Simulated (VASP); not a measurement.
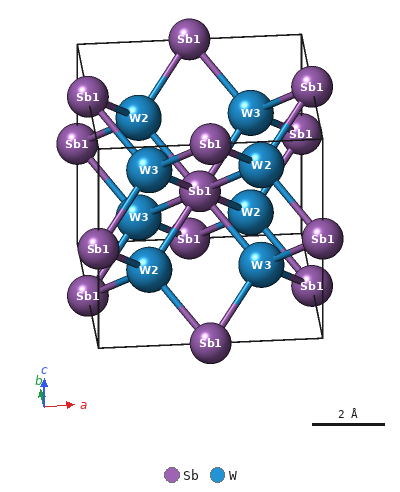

*The starting structure (ball-and-stick view of the cell 4 times as large as that of the calculation, set on its symmetry axes, seen at an oblique angle; atoms are numbered from 1 in the order of the input).*

**SbW2: geometry relaxation (part 1 of 2)**

The run: geometry relaxation of SbW2 (Fm-3m, 3 atoms in the cell). Method and program: Kohn-Sham DFT of a periodic cell, LDA, VASP PAW LDA potentials, recommended, no spin polarisation (VASP 6.6.1).

The structure was built on a prototype by a generator; it need not be a known phase.

## INCAR
```
SYSTEM = SbW2
PREC = Accurate
ENCUT = 600
EDIFF = 1E-6
ISMEAR = 2
SIGMA = 0.2
LREAL = .FALSE.
LASPH = .TRUE.
NELM = 100
ALGO = Fast
ISIF = 6
LWAVE = .FALSE.
LCHARG = .FALSE.
GGA = CA
IBRION = 2
NSW = 60
EDIFFG = -0.02
```

## KPOINTS
```
Automatic mesh
0
G
  7 7 7
  0 0 0
```

## POSCAR
```
SbW2
1.0
    0.0000000000      3.1330100000      3.1330100000
    3.1330100000      0.0000000000      3.1330100000
    3.1330100000      3.1330100000      0.0000000000
Sb W
1 2
Direct
    0.5000000000      0.5000000000      0.5000000000
    0.2500000000      0.2500000000      0.2500000000
    0.7500000000      0.7500000000      0.7500000000
```

Launch command:
```bash
cat potpaw_LDA.64/Sb/POTCAR potpaw_LDA.64/W_sv/POTCAR > POTCAR
mpirun -np 1 vasp_std > vasp.out
```

## OSZICAR
```
N       E                     dE             d eps       ncg     rms          rms(c)
DAV:   1     0.373390796062E+03    0.37339E+03   -0.20369E+04   832   0.185E+03
DAV:   2    -0.131090536500E+02   -0.38650E+03   -0.38016E+03   904   0.515E+02
DAV:   3    -0.291511163369E+02   -0.16042E+02   -0.15046E+02   980   0.979E+01
DAV:   4    -0.297250548599E+02   -0.57394E+00   -0.55965E+00  1148   0.173E+01
DAV:   5    -0.297383730298E+02   -0.13318E-01   -0.13281E-01  1000   0.185E+00    0.210E+01
RMM:   6    -0.286024521435E+02    0.11359E+01   -0.31537E+00   800   0.115E+01    0.815E+00
RMM:   7    -0.285785316159E+02    0.23921E-01   -0.20952E+00   867   0.746E+00    0.138E+00
RMM:   8    -0.285596927448E+02    0.18839E-01   -0.43648E-01   809   0.455E+00    0.195E+00
RMM:   9    -0.285518724262E+02    0.78203E-02   -0.80355E-02   916   0.168E+00    0.737E-02
RMM:  10    -0.285535721169E+02   -0.16997E-02   -0.19951E-02   947   0.742E-01    0.259E-01
RMM:  11    -0.285531438387E+02    0.42828E-03   -0.27421E-03   921   0.374E-01    0.178E-01
RMM:  12    -0.285527931916E+02    0.35065E-03   -0.21405E-03   843   0.285E-01    0.366E-02
RMM:  13    -0.285528358611E+02   -0.42669E-04   -0.47191E-04  1031   0.130E-01    0.163E-02
RMM:  14    -0.285528439768E+02   -0.81157E-05   -0.72266E-05  1013   0.514E-02    0.263E-02
RMM:  15    -0.285528412379E+02    0.27389E-05   -0.14316E-05   721   0.206E-02    0.152E-02
RMM:  16    -0.285528409705E+02    0.26735E-06   -0.64814E-06   713   0.136E-02
   1 F= -.28552841E+02 E0= -.28553716E+02  d E =-.285528E+02
       N       E                     dE             d eps       ncg     rms          rms(c)
DAV:   1    -0.354663867313E+02   -0.69135E+01   -0.17762E+02   804   0.148E+02    0.349E+01
RMM:   2    -0.289588203463E+02    0.65076E+01   -0.16444E+01   808   0.349E+01    0.749E+00
RMM:   3    -0.281558321364E+02    0.80299E+00   -0.75094E+00   825   0.204E+01    0.832E+00
RMM:   4    -0.282165608131E+02   -0.60729E-01   -0.83962E-01   840   0.730E+00    0.352E+00
RMM:   5    -0.281621373132E+02    0.54423E-01   -0.47893E-01   852   0.583E+00    0.697E-01
RMM:   6    -0.281717863806E+02   -0.96491E-02   -0.10395E-01  1015   0.243E+00    0.349E-01
RMM:   7    -0.281725296970E+02   -0.74332E-03   -0.11502E-02  1020   0.915E-01    0.405E-01
RMM:   8    -0.281761891268E+02   -0.36594E-02   -0.13248E-02   820   0.784E-01    0.739E-01
RMM:   9    -0.281807801462E+02   -0.45910E-02   -0.86838E-03   877   0.577E-01    0.103E+00
RMM:  10    -0.281715826713E+02    0.91975E-02   -0.33835E-02  1109   0.128E+00    0.119E-01
RMM:  11    -0.282060605199E+02   -0.34478E-01   -0.19405E-01  1347   0.298E+00    0.212E+00
RMM:  12    -0.281725633493E+02    0.33497E-01   -0.99491E-02  1283   0.224E+00    0.371E-01
RMM:  13    -0.281714662931E+02    0.10971E-02   -0.12674E-02  1025   0.702E-01    0.420E-02
RMM:  14    -0.281715488436E+02   -0.82550E-04   -0.81753E-04  1004   0.221E-01    0.185E-02
RMM:  15    -0.281715556585E+02   -0.68149E-05   -0.10178E-04  1031   0.771E-02    0.308E-02
RMM:  16    -0.281715459951E+02    0.96634E-05   -0.31380E-05   804   0.449E-02    0.200E-02
RMM:  17    -0.281715461134E+02   -0.11829E-06   -0.17353E-05   716   0.276E-02    0.180E-02
RMM:  18    -0.281715460436E+02    0.69758E-07   -0.45333E-06   613   0.180E-02
   2 F= -.28171546E+02 E0= -.28172804E+02  d E =0.381295E+00
       N       E                     dE             d eps       ncg     rms          rms(c)
DAV:   1    -0.325529542311E+02   -0.43814E+01   -0.10070E+02   856   0.122E+02    0.182E+01
RMM:   2    -0.288492120148E+02    0.37037E+01   -0.10376E+01   803   0.262E+01    0.522E+00
RMM:   3    -0.286206034873E+02    0.22861E+00   -0.45352E+00   860   0.148E+01    0.371E+00
RMM:   4    -0.286268256545E+02   -0.62222E-02   -0.46343E-01   881   0.441E+00    0.132E+00
RMM:   5    -0.286332694781E+02   -0.64438E-02   -0.26067E-01   842   0.313E+00    0.109E+00
RMM:   6    -0.286243782503E+02    0.88912E-02   -0.70831E-02   871   0.217E+00    0.104E-01
RMM:   7    -0.286256273206E+02   -0.12491E-02   -0.18978E-02   951   0.962E-01    0.241E-01
RMM:   8    -0.286259731586E+02   -0.34584E-03   -0.81230E-03   814   0.632E-01    0.213E-01
RMM:   9    -0.286256303145E+02    0.34284E-03   -0.12193E-03   870   0.277E-01    0.975E-02
RMM:  10    -0.286256082587E+02    0.22056E-04   -0.61179E-04   939   0.156E-01    0.214E-02
RMM:  11    -0.286256208626E+02   -0.12604E-04   -0.14131E-04  1040   0.704E-02    0.176E-02
RMM:  12    -0.286256222536E+02   -0.13910E-05   -0.14738E-05   799   0.248E-02    0.169E-02
RMM:  13    -0.286256231742E+02   -0.92064E-06   -0.15696E-05   733   0.249E-02    0.122E-02
RMM:  14    -0.286256447755E+02   -0.21601E-04   -0.10192E-04  1125   0.598E-02    0.324E-02
RMM:  15    -0.286256633835E+02   -0.18608E-04   -0.25720E-05  1009   0.295E-02    0.414E-02
RMM:  16    -0.286256615011E+02    0.18824E-05   -0.18719E-06   529   0.109E-02    0.407E-02
RMM:  17    -0.286256513141E+02    0.10187E-04   -0.37721E-06   613   0.102E-02    0.348E-02
RMM:  18    -0.286256379647E+02    0.13349E-04   -0.14434E-05   833   0.197E-02    0.247E-02
RMM:  19    -0.286256317392E+02    0.62254E-05   -0.68611E-06   696   0.141E-02    0.201E-02
RMM:  20    -0.286256222457E+02    0.94935E-05   -0.42226E-05  1110   0.362E-02    0.575E-03
RMM:  21    -0.286256220756E+02    0.17011E-06   -0.66635E-06   735   0.137E-02
   3 F= -.28625622E+02 E0= -.28627025E+02  d E =-.727811E-01
       N       E                     dE             d eps       ncg     rms          rms(c)
DAV:   1    -0.286265888661E+02   -0.96662E-03   -0.21355E-02   880   0.169E+00    0.308E-01
RMM:   2    -0.286258049609E+02    0.78391E-03   -0.21327E-03   808   0.379E-01    0.717E-02
RMM:   3    -0.286257388105E+02    0.66150E-04   -0.97129E-04   854   0.219E-01    0.689E-02
RMM:   4    -0.286257456559E+02   -0.68454E-05   -0.13870E-04   829   0.832E-02    0.361E-02
RMM:   5    -0.286257396007E+02    0.60552E-05   -0.65371E-05   877   0.628E-02    0.233E-03
RMM:   6    -0.286257409682E+02   -0.13676E-05   -0.14302E-05   914   0.261E-02    0.533E-03
RMM:   7    -0.286257409953E+02   -0.27013E-07   -0.13771E-06   470   0.111E-02
   4 F= -.28625741E+02 E0= -.28627160E+02  d E =-.729000E-01
```

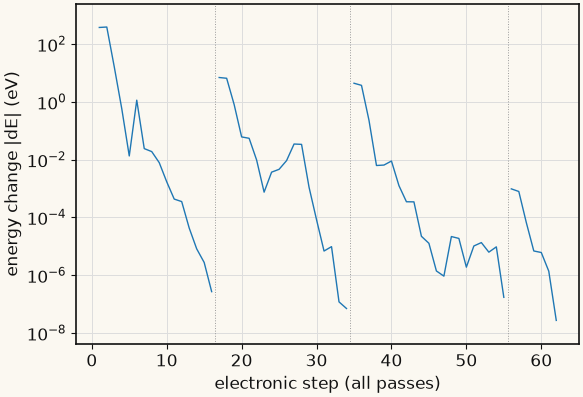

*Convergence of the self-consistent field: energy change |dE| against the electronic step. Each stretch between dotted lines is the SCF of one geometry step of a relaxation.*

The 4 ionic steps take 7 to 21 electronic steps each. The density is held fixed in the first few steps, and dE rises again when its update begins.

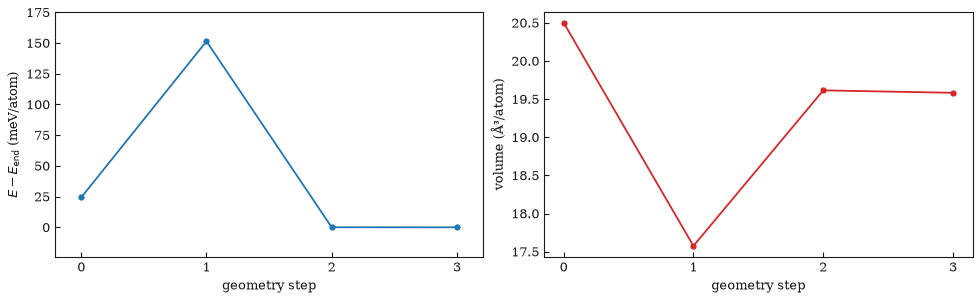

*Progress of the relaxation, step by step (steps are counted from 0).*

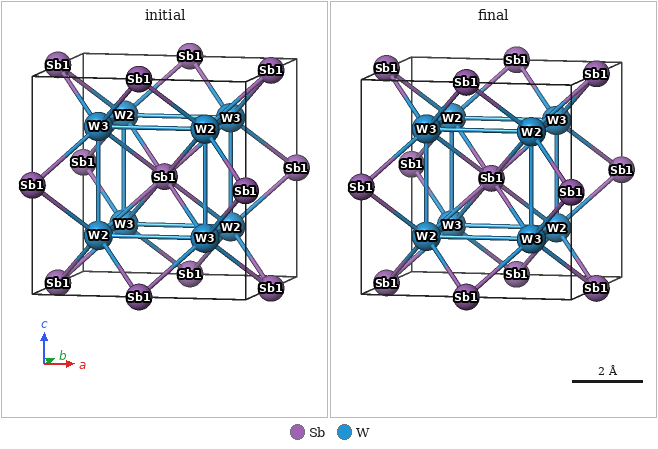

*Before (left) and after (right) the relaxation, at one scale (ball-and-stick view of the cell 4 times as large as that of the calculation, set on its symmetry axes, seen slightly off an axis).*

The energy falls by 24.3 meV per atom in 3 geometry steps. All forces vanish by symmetry, so only the cell relaxes. The atoms keep their places relative to the cell (all moves are under 0.005 Å). The volume changes by −4.5 %, with a = b = c 6.266 → 6.171 Å (−1.5 %). Among the contacts that change: W2–W3 3.133 → 3.085 Å, Sb1–W2 2.713 → 2.672 Å. The space group stays Fm-3m (No. 225). (Atoms are counted from 1 in the order of the input.)

## Parts of OUTCAR
```
SYSTEM = SbW2
   PREC = Accurate
   ENCUT = 600
   EDIFF = 1E-6
   ISMEAR = 2
   LREAL = .FALSE.
   LASPH = .TRUE.
   NELM = 100
   ISIF = 6
   GGA = CA
   IBRION = 2
   NSW = 60
   EDIFFG = -0.02

 ion  position               nearest neighbor table
   1  0.500  0.500  0.500-   2 2.71   2 2.71   2 2.71   3 2.71   3 2.71   3 2.71   3 2.71   2 2.71

   2  0.250  0.250  0.250-   1 2.71   1 2.71   1 2.71   1 2.71   3 3.13   3 3.13   3 3.13   3 3.13
                             3 3.13   3 3.13
   3  0.750  0.750  0.750-   1 2.71   1 2.71   1 2.71   1 2.71   2 3.13   2 3.13   2 3.13   2 3.13
                             2 3.13   2 3.13

  LATTYP: Found a face centered cubic cell.
 ALAT       =     6.2660200000

  Lattice vectors:

 A1 = (   0.0000000000,   3.1330100000,   3.1330100000)
 A2 = (   3.1330100000,   0.0000000000,   3.1330100000)
 A3 = (   3.1330100000,   3.1330100000,   0.0000000000)

Analysis of symmetry for initial positions (statically):
=====================================================================
 Subroutine PRICEL returns:
 Original cell was already a primitive cell.

 Routine SETGRP: Setting up the symmetry group for a
 face centered cubic supercell.

 Subroutine GETGRP returns: Found 48 space group operations
 (whereof 48 operations were pure point group operations)
 out of a pool of 48 trial point group operations.

The static configuration has the point symmetry O_h .

Analysis of symmetry for dynamics (positions and initial velocities):
=====================================================================
 Subroutine PRICEL returns:
 Original cell was already a primitive cell.

 Routine SETGRP: Setting up the symmetry group for a
 face centered cubic supercell.

 Subroutine GETGRP returns: Found 48 space group operations
 (whereof 48 operations were pure point group operations)
 out of a pool of 48 trial point group operations.

The dynamic configuration has the point symmetry O_h .

 Subroutine INISYM returns: Found 48 space group operations
 (whereof 48 operations are pure point group operations),
 and found     1 'primitive' translations

----------------------------------------------------------------------------------------

                                     Primitive cell

  volume of cell :      61.5057

  direct lattice vectors                    reciprocal lattice vectors
     0.000000000  3.133010000  3.133010000    -0.159590937  0.159590937  0.159590937
     3.133010000  0.000000000  3.133010000     0.159590937 -0.159590937  0.159590937
     3.133010000  3.133010000  0.000000000     0.159590937  0.159590937 -0.159590937

  length of vectors
     4.430745233  4.430745233  4.430745233     0.276419610  0.276419610  0.276419610

  position of ions in fractional coordinates (direct lattice)
     0.500000000  0.500000000  0.500000000
     0.250000000  0.250000000  0.250000000
     0.750000000  0.750000000  0.750000000

  ion indices of the primitive-cell ions
   primitive index   ion index
                 1           1
                 2           2
                 3           3

----------------------------------------------------------------------------------------

 KPOINTS: Automatic mesh

Automatic generation of k-mesh.
 Grid dimensions read from file:
 generate k-points for:    7    7    7

 Generating k-lattice:

  Cartesian coordinates                     Fractional coordinates (reciprocal lattice)
    -0.022798705  0.022798705  0.022798705     0.142857143  0.000000000  0.000000000
     0.022798705 -0.022798705  0.022798705     0.000000000  0.142857143  0.000000000
     0.022798705  0.022798705 -0.022798705     0.000000000  0.000000000  0.142857143

  Length of vectors
     0.039488516  0.039488516  0.039488516

  Shift w.r.t. Gamma in fractional coordinates (k-lattice)
     0.000000000  0.000000000  0.000000000

 Subroutine IBZKPT returns following result:
 ===========================================

 Found     20 irreducible k-points:

 Following reciprocal coordinates:
            Coordinates               Weight
  0.000000  0.000000  0.000000      1.000000
  0.142857  0.000000  0.000000      8.000000
  0.285714  0.000000  0.000000      8.000000
  0.428571  0.000000  0.000000      8.000000
  0.142857  0.142857  0.000000      6.000000
  0.285714  0.142857  0.000000     24.000000
  0.428571  0.142857  0.000000     24.000000
 -0.428571  0.142857  0.000000     24.000000
 -0.285714  0.142857  0.000000     24.000000
 -0.142857  0.142857  0.000000     12.000000
  0.285714  0.285714  0.000000      6.000000
  0.428571  0.285714  0.000000     24.000000
 -0.428571  0.285714  0.000000     24.000000
 -0.285714  0.285714  0.000000     12.000000
  0.428571  0.428571  0.000000      6.000000
 -0.428571  0.428571  0.000000     12.000000
  0.428571  0.285714  0.142857     24.000000
 -0.428571  0.285714  0.142857     48.000000
 -0.428571  0.428571  0.142857     24.000000
 -0.285714  0.428571  0.142857     24.000000
   k-points           NKPTS =     20   k-points in BZ     NKDIM =     20   number of bands    NBANDS=     20
   number of dos      NEDOS =    301   number of ions     NIONS =      3
   total plane-waves  NPLWV =  46656
   dimension x,y,z NGX =    36 NGY =   36 NGZ =   36
   dimension x,y,z NGXF=    72 NGYF=   72 NGZF=   72
   ions per type =               1   2
   NGX,Y,Z   is equivalent  to a cutoff of  13.51, 13.51, 13.51 a.u.
   NGXF,Y,Z  is equivalent  to a cutoff of  27.02, 27.02, 27.02 a.u.
 SYSTEM =  SbW2
   PREC   = accura    normal or accurate (medium, high low for compatibility)
   ISTART =      0    job   : 0-new  1-cont  2-samecut
   ICHARG =      2    charge: 1-file 2-atom 10-const
   ISPIN  =      1    spin polarized calculation?
   LNONCOLLINEAR =      F non collinear calculations
   LSORBIT =      F    spin-orbit coupling
   LASPH  =      T    aspherical Exc in radial PAW
   ENCUT  =  600.0 eV  44.10 Ry    6.64 a.u.   8.85  8.85  8.85*2*pi/ulx,y,z
   NELM   =    100;   NELMIN=  2; NELMDL= -5     # of ELM steps
   EDIFF  = 0.1E-05   stopping-criterion for ELM
   LREAL  =      F    real-space projection
   EDIFFG = -.2E-01   stopping-criterion for IOM
   NSW    =     60    number of steps for IOM
   IBRION =      2    ionic relax: 0-MD 1-quasi-New 2-CG
   NFREE  =      1    steps in history (QN), initial steepest desc. (CG)
   ISIF   =      6    stress and relaxation
   ISYM   =      2    0-nonsym 1-usesym 2-fastsym
   POTIM  = 0.5000    time-step for ionic-motion
   TEBEG  =    0.0;   TEEND  =   0.0 temperature during run
   PSTRESS=    0.0 pullay stress
   NELECT =      33.0000    total number of electrons
   NUPDOWN=      -1.0000    fix difference up-down
   EMIN   =  10.00;   EMAX   =-10.00  energy-range for DOS
   EFERMI =   0.00;   METHOD = LEGACY
   ISMEAR =     2;   SIGMA  =   0.20  broadening in eV -4-tet -1-fermi 0-gaus
   EFERMI_NEDOS =   21; number of points for ismear=-14 and -15
   IALGO  =     68    algorithm
   IMIX   =      4    mixing-type and parameters
     AMIX     =   0.40;   BMIX     =  1.00
     AMIX_MAG =   1.60;   BMIX_MAG =  1.00
  volume/ion in A,a.u.               =      20.50       138.35
  Fermi-wavevector in a.u.,A,eV,Ry     =   1.330274  2.513853 24.077255  1.769628
  Thomas-Fermi vector in A             =   2.459373
   LORBIT       =      0    0 simple, 1 ext, 2 COOP (PROOUT), +10 PAW based schemes
   GGA     = CA    functional components
   LHFCALC =     F    Hartree Fock is set to
   AEXX    =    0.0000 exact exchange contribution
   IVDW    =     0    specifies the selected vdW correction
   LEPSILON=     F    determine dielectric tensor
   LRPA    =     F    only Hartree local field effects (RPA)
 conjugate gradient relaxation of ions
 non-spin polarized calculation
 RMM-DIIS sequential band-by-band and
 Methfessel and Paxton  Order N= 2 SIGMA  =   0.20
  energy-cutoff  :      600.00
  volume of cell :       61.51
 maximum number of plane-waves:      2085
   NGX = 17   NGY = 17   NGZ = 17

--------------------------------------- Ionic step        1  -------------------------------------------

 number of electron      33.0000001 magnetization

 Free energy of the ion-electron system (eV)
  ---------------------------------------------------
  ext. energy  EPLUGINS =         0.00000000
  ---------------------------------------------------
  free energy    TOTEN  =       -28.55284097 eV

  energy without entropy =      -28.55634286  energy(sigma->0) =      -28.55371644

------------------------ aborting loop because EDIFF is reached ----------------------------------------

  FORCE on cell =-STRESS in cart. coord.  units (eV):
  Direction    XX          YY          ZZ          XY          YZ          ZX
  --------------------------------------------------------------------------------------
  -------------------------------------------------------------------------------------
  Total       -3.1125258     -3.1125258     -3.1125258     -0.0000000      0.0000000     -0.0000000
  in kB      -81.0789662    -81.0789662    -81.0789662     -0.0000000      0.0000000     -0.0000000
  external PRESSURE =     -81.0789662 kB  Pullay stress =       0.0000000 kB

 VOLUME and BASIS-vectors are now :
 -----------------------------------------------------------------------------
  energy-cutoff  :      600.00
  volume of cell :       61.51
      direct lattice vectors                 reciprocal lattice vectors
     0.000000000  3.133010000  3.133010000    -0.159590937  0.159590937  0.159590937
     3.133010000  0.000000000  3.133010000     0.159590937 -0.159590937  0.159590937
     3.133010000  3.133010000  0.000000000     0.159590937  0.159590937 -0.159590937

 POSITION                                       TOTAL-FORCE (eV/Angst)
```

Run time: the LDA cell relaxation behind this (3 atoms in its input) took 56 s (wall time) on one MPI rank of Intel Xeon 6975P-C (Granite Rapids). The host was shared with other jobs.
